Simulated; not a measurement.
# Where in k electrons pass: Σ5(210) grain boundary in fcc Ir with B (interstitial)

Electrons pass Σ5(210) grain boundary in fcc Ir with B (interstitial) along the stacking direction (PBE). Each point is one wave vector in the plane, which is kept on the way through; one spin is counted, at the Fermi level. The mesh has 18 × 18 points. Spin–orbit coupling is left out. The cell repeats in the plane, so there is one such atom to every 16 Å².

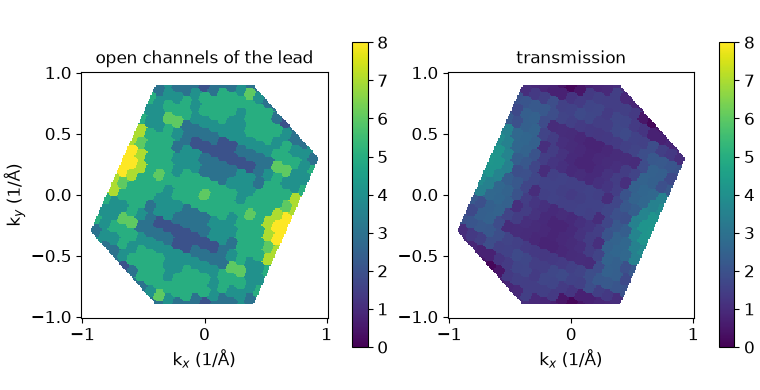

Averaged over the zone the lead offers 4.39 channels a cell and 1.7 pass, 39 %.

Values given without a source come from calculations.

Run time: 13 min on 4 threads of Arm Neoverse V2, shared host (SCF and transmission, PBE, BIr48, 49 atoms, k-mesh 7×7×1, cutoff 420 eV).
